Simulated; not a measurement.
# Phonons of YTl (Pm-3m) against volume

Does YTl (Pm-3m) expand much on heating, by its phonons?

Program: an electronic-structure code. Level of theory: DFT PBEsol, scalar-relativistic, plane waves, PAW; PAW set soft_1. Results are calculated unless marked as measured.

### 1. The structure

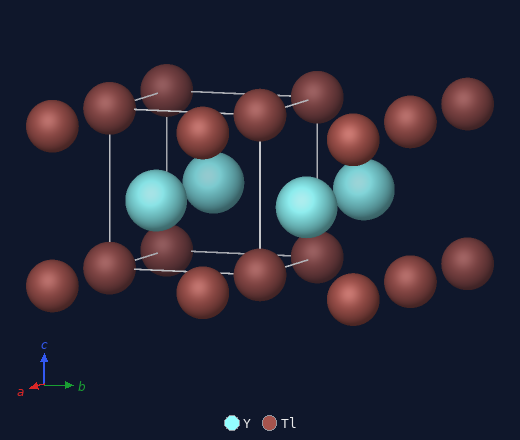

The starting structure, seen slightly off an axis (yttrium teal, thallium brown). 2×2×1 cells are drawn. Some periodic images of atoms are drawn too.

As a file:

```cif
data_structure
_symmetry_space_group_name_H-M 'P 1'
_symmetry_Int_Tables_number 1
_cell_length_a 3.7355
_cell_length_b 3.7355
_cell_length_c 3.7355
_cell_angle_alpha 90.000
_cell_angle_beta 90.000
_cell_angle_gamma 90.000
_cell_volume 52.12
loop_
_atom_site_label
_atom_site_type_symbol
_atom_site_fract_x
_atom_site_fract_y
_atom_site_fract_z
_atom_site_occupancy
Y1 Y 0.50000 0.50000 0.50000 1
Tl2 Tl 0.00000 0.00000 0.00000 1
```

### 2. The dispersion

The cell comes from relaxations at this level that are not shown. Stability and thermal properties need the whole zone. Linear response on a 4×4×4 q mesh gives force constants as far as a supercell of that size would.

File input.yaml:

```yaml
crystal:
  lattice:
    - [3.7354647637, 0.0, 0.0]
    - [0.0, 3.7354647637, 0.0]
    - [0.0, 0.0, 3.7354647637]
  atoms:
    - { symbol: "Y", position: [0.5, 0.5, 0.5] }
    - { symbol: Tl, position: [0.0, 0.0, 0.0] }
kpoints:
  mp_grid: { grid: [12, 12, 12] }
hamiltonian:
  xc: pbesol
  pseudopotentials: { kind: paw, paw: { folder: soft_1 }, xc_functional: pbe }
scf:
  occupations: { method: methfessel_paxton, width: 0.2 }
output:
  eigenvalues: true
phonons:
  method: dfpt
  qmesh: [4, 4, 4]
  temperatures: { t_max: 1000, t_step: 50 }
  qpath:
    path:
      - [[0.0, 0.0, 0.0], [0.0, 0.5, 0.0], [0.5, 0.5, 0.0], [0.0, 0.0, 0.0], [0.5, 0.5, 0.5], [0.0, 0.5, 0.0]]
      - [[0.5, 0.5, 0.5], [0.5, 0.5, 0.0]]
    npoints: 10
```

On the command line:

```
dft run input.yaml --threads 4 --pin off --max-ram 10240MiB --backend cpu --events-out ev --progress --plain --runs-dir out
```

Numbers of over 12 decimals in the logs are rounded to 6 here.

The log of the run:

```text
Engine: dft, aarch64-unknown-linux-gnu
Pseudopotentials: kind: paw
Pseudopotential: Y, paw, valence charge 11, recommended cutoff 420 eV (normal), soft_1/Y.paw
Pseudopotential: Tl, paw, valence charge 13, recommended cutoff 420 eV (normal), soft_1/Tl.paw
Functional definition: PBEsol
  exchange = pbesol_x
  correlation = pbesol_c
Crystal: 2 atoms, lattice volume = 52.124 Å³
Basis set: ecut = 420 eV, 1021 PW (Γ), exchange–correlation on 50×50×50 points (8 copies of the dense FFT grid, shifted against one another)
Bands: 16, of which v1, the nominal top of the filled ones, is band 12 counted from 1 (11 counted from 0)
Symmetry: 48 space group operations
k-points: 84 of 1728
Non-local potential: Y, projectors of the file, l = 0: 3, l = 1: 2, l = 2: 2, l = 3: 1
Non-local potential: Tl, projectors of the file, l = 0: 2, l = 1: 2, l = 2: 2, l = 3: 1
PAW form: soft (Blöchl's): semilocal exchange-correlation on the pseudo side does not see the compensation charge
PAW frozen core: Y, regenerated for the run's functional, and the local potential with it (the file was generated under x = pbe(κ = 0.804, μ = 0.219515), c = pbe(β = 0.066725))
PAW frozen core: Tl, regenerated for the run's functional, and the local potential with it (the file was generated under x = pbe(κ = 0.804, μ = 0.219515), c = pbe(β = 0.066725))
PAW one-centre angular grid: Y, 590 points (default); XC on 64 Gauss nodes
PAW one-centre angular grid: Tl, 590 points (default); XC on 64 Gauss nodes
Initial density: superposition of atomic densities (chi_scale 0.1, normalization cell, long waves kept (reshape's long-wave potential 0.00 eV rms))
Initial wavefunctions: pseudopotential atomic-orbital guess
Functional: x = pbesol(κ = 0.804, μ = 0.123457), c = pbesol(β = 0.046)
SCF iter   1: F=—  HF=-15094.093072 eV  |F-HF|=—  |Δ(HF+E_count)|=         —  Δρ=3.71e-2  dr2=1.14e0  ethr=3.10e-3  ⟨swp⟩=5.0  Hψ=5815  notcnv=0
preconditioner: auto → Kerker (q_TF=auto, 2.397 Å⁻¹)  [metal: Δε(μ)=0.046 eV  Ē_g=13.763 eV  σ=0.200 eV  W_gap=0.19  n_scr=18 (ndim 8)  ℏωp=24.1 eV  f_vac=0.000  D(μ)=1.20/eV (n_scr^D=6)]
SCF iter   2: F=—  HF=-15093.759259 eV  |F-HF|=—  |Δ(HF+E_count)|=   3.34e-1  S|Δr|=    0.00e0  Δρ=1.68e-2  dr2=2.32e-1  ethr=3.10e-3  ⟨swp⟩=2.1  Hψ=2749  notcnv=0
SCF iter   3: F=—  HF=-15093.691558 eV  |F-HF|=—  |Δ(HF+E_count)|=   6.77e-2  S|Δr|=    0.00e0  Δρ=4.91e-3  dr2=1.19e-2  ethr=9.65e-4  ⟨swp⟩=2.1  Hψ=2110  notcnv=0
SCF iter   4: F=—  HF=-15093.688360 eV  |F-HF|=—  |Δ(HF+E_count)|=   3.20e-3  S|Δr|=    0.00e0  Δρ=6.97e-4  dr2=2.03e-4  ethr=4.95e-5  ⟨swp⟩=2.4  Hψ=2037  notcnv=0
SCF iter   5: F=—  HF=-15093.688374 eV  |F-HF|=—  |Δ(HF+E_count)|=   1.45e-5  S|Δr|=    0.00e0  Δρ=1.15e-4  dr2=9.78e-6  ethr=8.48e-7  ⟨swp⟩=2.8  Hψ=1960  notcnv=0
SCF iter   6: F=—  HF=-15093.688374 eV  |F-HF|=—  |Δ(HF+E_count)|=   2.44e-7  S|Δr|=    0.00e0  Δρ=2.75e-5  dr2=4.45e-7  ethr=4.08e-8  ⟨swp⟩=3.0  Hψ=2417  notcnv=0
SCF iter   7: F=—  HF=-15093.688375 eV  |F-HF|=—  |Δ(HF+E_count)|=   9.68e-7  S|Δr|=    0.00e0  Δρ=4.68e-6  dr2=8.10e-9  ethr=1.85e-9  ⟨swp⟩=2.0  Hψ=1565  notcnv=0
SCF iter   8: F=—  HF=-15093.688375 eV  |F-HF|=—  |Δ(HF+E_count)|=   2.56e-9  S|Δr|=    0.00e0  Δρ=1.04e-6  dr2=4.00e-10  ethr=3.37e-11  ⟨swp⟩=1.7  Hψ=1435  notcnv=0
SCF iter   9: F=—  HF=-15093.688375 eV  |F-HF|=—  |Δ(HF+E_count)|=  1.46e-10  S|Δr|=    0.00e0  Δρ=1.99e-7  dr2=1.93e-11  ethr=1.67e-12  ⟨swp⟩=2.5  Hψ=2237  notcnv=0
SCF iter  10: F=-15093.688375 eV  HF=-15093.688375 eV  |F-HF|=1.82e-12  |Δ(HF+E_count)|=  3.64e-12  S|Δr|=    0.00e0  Δρ=2.46e-8  dr2=2.86e-13  ethr=1.00e-12  ⟨swp⟩=5.0  Hψ=5387  notcnv=0
the search or the solves at the SCF's close seem to have found levels that the self-consistency loop had missed (the run counts 3). By its estimate they hold under 1e-12 electrons; where the run keeps them, the occupations were computed again with them
SCF 1 converged in 10 iterations: F = -15093.688375 eV  dr2 = 2.86e-13
  greatest PAW one-centre occupation: 0.992 electrons in one spin orbital (limit 2), on the Y atom at site 0 (counted from 0), in its partial waves of l = 0
Initial density: read from a saved state, or passed on in memory by an earlier SCF of this step, an earlier step, the calling program or the single point that the run made first
iter 1 solved again at ethr=5.80e-8 eV; its pass at ethr=3.10e-3 eV (dr2=1.39e-5 eV) is discarded
SCF iter   1: F=—  HF=-15093.688382 eV  |F-HF|=—  |Δ(HF+E_count)|=         —  Δρ=5.04e-7  dr2=6.92e-11  ethr=5.80e-8  ⟨swp⟩=3.0  Hψ=10165  notcnv=0
eigensolver tolerance schedule: the retry pair's looser diagonalisation over-reported the residual by 201205.86 of it (diagonalisation noise at an unbounded share of the residual, at the tolerance the schedule requests for it); recorded, not acted on — ethr = c·dr2/N_el stays at c = 1.0e-1
preconditioner: auto → Kerker (q_TF=auto, 2.397 Å⁻¹)  [metal: Δε(μ)=0.038 eV  Ē_g=14.524 eV  σ=0.200 eV  W_gap=0.16  n_scr=18 (ndim 8)  ℏωp=24.1 eV  f_vac=0.000  D(μ)=1.55/eV (n_scr^D=6)]
SCF iter   2: F=—  HF=-15093.688375 eV  |F-HF|=—  |Δ(HF+E_count)|=   6.33e-6  S|Δr|=    0.00e0  Δρ=2.60e-7  dr2=1.76e-11  ethr=1.00e-12  ⟨swp⟩=3.3  Hψ=3348  notcnv=0
SCF iter   3: F=-15093.688375 eV  HF=-15093.688375 eV  |F-HF|=5.46e-12  |Δ(HF+E_count)|=  2.18e-11  S|Δr|=    0.00e0  Δρ=1.66e-7  dr2=6.68e-12  ethr=1.00e-12  ⟨swp⟩=2.9  Hψ=3193  notcnv=0
SCF 2 converged in 3 iterations: F = -15093.688375 eV  dr2 = 6.68e-12
phonons: the bands overlap, so this run is a metal and interpolates without the dipole-dipole term. If the crystal is really an insulator or semiconductor, its LO-TO splitting is missing
NSCF: frozen V_eff on 84 k-points
NSCF: frozen V_eff on 196 k-points
DFPT response loops at q = (0, 0, 0) (fractional): preconditioner auto → Kerker (q_TF=auto, 2.397 Å⁻¹) (partly filled bands, converged f_vac=0.000); β = 1.00, the filter's whole step (`scf.mixing.beta` (0.50) is not read by the response loops under this deck's `scf.mixing.preconditioner`; to damp them name `kerker` or `kerker_dos`, under which they read `scf.mixing.beta`, and type it under 1.00, their step now; both keys bind the ground state too); Broyden in place of MSR1
NSCF: frozen V_eff on 1176 k-points
DFPT response loops at q = (0, 0, 0.25) (fractional): mixed as the last ones told, above
NSCF: frozen V_eff on 686 k-points
DFPT response loops at q = (0, 0, -0.5) (fractional): mixed as the last ones told, above
NSCF: frozen V_eff on 2016 k-points
DFPT response loops at q = (0, 0.25, 0.25) (fractional): mixed as the last ones told, above
NSCF: frozen V_eff on 1176 k-points
DFPT response loops at q = (0, 0.25, -0.5) (fractional): mixed as the last ones told, above
NSCF: frozen V_eff on 686 k-points
DFPT response loops at q = (0, -0.5, -0.5) (fractional): mixed as the last ones told, above
NSCF: frozen V_eff on 1872 k-points
DFPT response loops at q = (0.25, 0.25, 0.25) (fractional): mixed as the last ones told, above
NSCF: frozen V_eff on 2016 k-points
DFPT response loops at q = (0.25, 0.25, -0.5) (fractional): mixed as the last ones told, above
NSCF: frozen V_eff on 1176 k-points
DFPT response loops at q = (0.25, -0.5, -0.5) (fractional): mixed as the last ones told, above
NSCF: frozen V_eff on 392 k-points
DFPT response loops at q = (-0.5, -0.5, -0.5) (fractional): mixed as the last ones told, above
SCF converged after 10 iterations
Stability not checked: this state was not tested for a lower state beside it, because cold or Methfessel-Paxton smearing, or corrected tetrahedra, fill the levels in a way that the test cannot read (fill_not_monotonic; see scf.lower_state_search)
Free energy (F): -15093.688375 eV
Harris-Foulkes:  -15093.688375 eV  (|F-HF|=1.82e-12)
Internal energy: -15093.685868 eV  (E = F + TS)
E sigma→0 (E₀):  -15093.687749 eV
Entropy (-TS):   -0.002507 eV (-1.254 meV/atom)
Fermi energy:    12.266980 eV
--- Per-component energies (eV) ---
  E_band       = -64.080528
  E_kinetic    = 585.402882
  E_local      = -1277.157747  (includes V_loc(G=0)·N_el)
  E_nonlocal   = 343.191987
  E_hartree    = 447.564823
  E_xc         = -362.475457
  E_vxc        = -329.797787  (∫ρ·V_xc dr)
  E_paw        = -12802.422294  (= ΣΔE_a)
  E_vpaw       = -280.849494  (= ΣTr[D̂ρ^β])
  E_aug_tail   = -0.000020  (compensation charges beyond the density's cutoff)
  E_ewald      = -2027.977148
  E_core_change = 0.187106  (= ΣΔE_core)
  E_smearing   = -0.002507  (= −TS)
  E_closure    = 0.000000  (closes the sum)
  Σ components = -15093.688375   (vs F -15093.688375, Δ=0.00e0)
--- Band table (eV; the first three rows and the last of 84) ---
  k-point 0: bands = [... 8 lower, 0.8195, 3.1749, 12.1381, 12.1381, 15.4030, 15.4030, 15.4030, 15.8523]
  k-point 1: bands = [... 8 lower, 0.8210, 3.2645, 12.0390, 12.1459, 14.8280, 14.8280, 14.9565, 15.8441]
  k-point 2: bands = [... 8 lower, 0.8251, 3.5291, 11.5428, 12.1675, 14.1712, 14.1712, 14.5593, 15.8218]
  k-point 83: bands = [... 8 lower, 1.0604, 7.9615, 9.7125, 9.7125, 9.7125, 16.5951, 16.5951, 16.5951]
--- Phonons (Γ-DFPT): 2 representative perturbations + reference (Σ response iterations 6) ---
  ASR residual: 4.786e-6 → 0.000e0 eV/Å²; symmetrization residual: 3.021e-5 eV/Å²
  ASR residual per site (eV/Å²): 2.62e-6 4.79e-6
  Γ frequencies (cm⁻¹): 0.00 0.00 0.00 101.54 101.54 101.54
--- Phonons (arbitrary-q DFPT): 10 irreducible q on the 4×4×4 mesh ---
  q = [0.0000, 0.0000, 0.0000] (star 1, of the zone-centre solve; hermiticity 2.57e-5, symmetrization 8.03e-12): -0.00 -0.00 -0.00 101.54 101.54 101.54
  q = [0.0000, 0.0000, 0.2500] (star 6, 4 solved perturbations in 1848 linear systems a pass and spin channel, the states on 588 of 1728 k-point pairs; hermiticity 1.19e-5, symmetrization 1.46e-12): 40.62 40.62 55.68 100.44 100.44 129.10
  q = [0.0000, 0.0000, -0.5000] (star 3, 4 solved perturbations in 1078 linear systems a pass and spin channel, the states on 343 of 1728 k-point pairs; hermiticity 5.06e-13, symmetrization 3.07e-13): 56.29 56.29 85.30 100.48 100.48 148.99
  q = [0.0000, 0.2500, 0.2500] (star 12, 4 solved perturbations in 3108 linear systems a pass and spin channel, the states on 1008 of 1728 k-point pairs; hermiticity 1.03e-5, symmetrization 2.24e-13): 23.31 49.39 72.53 95.13 122.54 139.84
  q = [0.0000, 0.2500, -0.5000] (star 12, 6 solved perturbations on 588 of 1728 k-point pairs; hermiticity 9.35e-6, symmetrization 1.09e-13): 50.21 56.22 57.86 86.70 139.35 158.07
  q = [0.0000, -0.5000, -0.5000] (star 3, 4 solved perturbations in 1078 linear systems a pass and spin channel, the states on 343 of 1728 k-point pairs; hermiticity 9.26e-6, symmetrization 4.94e-13): 41.85 41.85 60.66 76.34 166.57 166.57
  q = [0.2500, 0.2500, 0.2500] (star 8, 2 solved perturbations on 936 of 1728 k-point pairs; hermiticity 6.91e-6, symmetrization 6.24e-13): 44.96 44.96 62.90 130.00 130.00 130.10
  q = [0.2500, 0.2500, -0.5000] (star 12, 4 solved perturbations in 3108 linear systems a pass and spin channel, the states on 1008 of 1728 k-point pairs; hermiticity 9.07e-6, symmetrization 5.50e-13): 45.60 54.11 62.65 116.78 135.63 158.33
  q = [0.2500, -0.5000, -0.5000] (star 6, 4 solved perturbations in 1848 linear systems a pass and spin channel, the states on 588 of 1728 k-point pairs; hermiticity 1.02e-5, symmetrization 1.36e-13): 62.14 62.14 70.78 118.13 154.70 154.70
  q = [-0.5000, -0.5000, -0.5000] (star 1, 2 solved perturbations on 196 of 1728 k-point pairs; hermiticity 1.06e-13, symmetrization 2.81e-12): 87.30 87.30 87.30 138.63 138.63 138.63
  sum rule: each row above includes the acoustic sum rule's correction from the zone centre's row sums; it moved no ω² by more than (0.09 cm⁻¹)²
  mesh force constants: q→R imaginary residual 4.15e-18; ASR residual 4.786e-6 → 0.000e0 eV/Å²; symmetrization residual 3.553e-15 eV/Å²
  interpolated dispersion: 62 rows × 6 modes
  density of states and harmonic sums: on the 20×20×20 q-mesh, interpolated from the force constants of a 4×4×4 supercell (no non-analytic term)
  largest difference from the sums on the solved wave vectors: F 1.48e-2 eV, S 1.88e-5 and C_V 4.01e-6 eV/K
  zero-point energy: 0.033617 eV/cell   skipped modes (ω ≤ 0): 3   left out of the sums: 6.25e-5 of the cell's modes: C_V's classical limit lies that fraction below 3 k_B per atom; for a crystal, a wire or a layer, F and S can be off by more, and a phonons.interpolated_qmesh denser along its periods is the remedy for the sampling
```

Wall time 5.1 min (4 threads of Arm Neoverse V2, shared host); peak memory 2.1 GiB; 20 min of CPU time.

This step gave:

| Quantity | Value |
| --- | --- |
| volume per atom | 26.06 Å³ |
| gap on the k-mesh | 0 eV |
| sum-rule residual before enforcement | 4.79e-6 eV/Å² |
| lowest frequency on the path | 0 cm⁻¹ |
| point group | m-3m |
| highest frequency on the path or at a solved wavevector | 166.6 cm⁻¹ |
| mean frequency | 90.4 cm⁻¹ |
| Debye temperature (second moment) | 185 K |
| logarithmic mean frequency | 80 cm⁻¹ |
| highest optical mode at the zone centre (no LO-TO term) | 101.5 cm⁻¹ |
| lowest optical zone-centre mode | 101.5 cm⁻¹ |
| lowest mode on the q mesh (acoustic modes at Γ apart) | 23.31 cm⁻¹ |
| zero-point energy per atom | 16.81 meV |
| heat capacity at 300 K | 24.48 J/(mol atoms K) |
| vibrational entropy at 300 K | 49.06 J/(mol atoms K) |

Frequencies (cm⁻¹) solved at each irreducible wavevector; negative means imaginary. Frequencies by wavevector, by row:

```csv
q in reciprocal lattice units,star,mode 1,mode 2,mode 3,mode 4,mode 5,mode 6
0 0 0,1,0,0,0,101.5,101.5,101.5
0 0 0.25,6,40.6,40.6,55.7,100.4,100.4,129.1
0 0 -0.5,3,56.3,56.3,85.3,100.5,100.5,149
0 0.25 0.25,12,23.3,49.4,72.5,95.1,122.5,139.8
0 0.25 -0.5,12,50.2,56.2,57.9,86.7,139.3,158.1
0 -0.5 -0.5,3,41.9,41.9,60.7,76.3,166.6,166.6
0.25 0.25 0.25,8,45,45,62.9,130,130,130.1
0.25 0.25 -0.5,12,45.6,54.1,62.6,116.8,135.6,158.3
0.25 -0.5 -0.5,6,62.1,62.1,70.8,118.1,154.7,154.7
-0.5 -0.5 -0.5,1,87.3,87.3,87.3,138.6,138.6,138.6
```

Symmetry leaves 10 wavevectors to solve. The lowest mode among them, the acoustic zeros apart, lies at q = (0, 0.25, 0.25) and is real, 23.3 cm⁻¹.

### 3. Relaxing at another volume, volume ratio 0.97

The volume is scaled by 0.97 and held; symmetry leaves nothing to relax, so this is a single point. The modes can then be followed against volume.

input.yaml, the sections that differ from step 2:

```yaml
crystal:
  lattice:
    - [3.6977302165, 0.0, 0.0]
    - [0.0, 3.6977302165, 0.0]
    - [0.0, 0.0, 3.6977302165]
  atoms:
    - { symbol: "Y", position: [0.5, 0.5, 0.5] }
    - { symbol: Tl, position: [0.0, 0.0, 0.0] }
output:
  forces: true
  stress: true
  eigenvalues: true
# kpoints, hamiltonian, scf: as in step 2
# phonons: removed
```

The log of the run:

```text
[...]
Crystal: 2 atoms, lattice volume = 50.560 Å³
Basis set: ecut = 420 eV, 1021 PW (Γ), exchange–correlation on 50×50×50 points (8 copies of the dense FFT grid, shifted against one another)
Bands: 16, of which v1, the nominal top of the filled ones, is band 12 counted from 1 (11 counted from 0)
Symmetry: 48 space group operations
[...]
k-points: 84 of 1728
[...]
--- Band table (eV; the first three rows and the last of 84) ---
  k-point 0: bands = [... 8 lower, 1.2209, 3.4776, 12.5818, 12.5818, 15.9505, 15.9505, 15.9505, 16.4343]
  k-point 1: bands = [... 8 lower, 1.2225, 3.5709, 12.4852, 12.5883, 15.3601, 15.3601, 15.5167, 16.4248]
  k-point 2: bands = [... 8 lower, 1.2270, 3.8463, 11.9955, 12.6064, 14.6783, 14.6783, 15.1149, 16.3988]
  k-point 83: bands = [... 8 lower, 1.4794, 8.4515, 10.0669, 10.0669, 10.0669, 17.2291, 17.2291, 17.2291]
[key lines of the parts left out:]
SCF converged after 7 iterations
Free energy (F): -15093.678758 eV
Fermi energy:    12.716907 eV
P = ⅓ Tr σ = 2.0280 GPa (20.280 kbar)
```

It took 0.98 s on 4 threads; peak memory 0.37 GiB; 3.3 s of CPU time.

This step gave:

* pressure: 2.028 GPa
* volume per atom: 25.28 Å³

The run ends at a pressure of 2.03 GPa.

[end of part 1 of 2]

[Logs are printed without paths, hosts, clocks, repeated set-up lines and the standing remarks that a program may print on its own settings, such as how far it seeks lower states.]

[Hosts, paths, dates, database ids (printed as entryN), source tags and the programs' standing remarks are cut or masked in the printed files.]
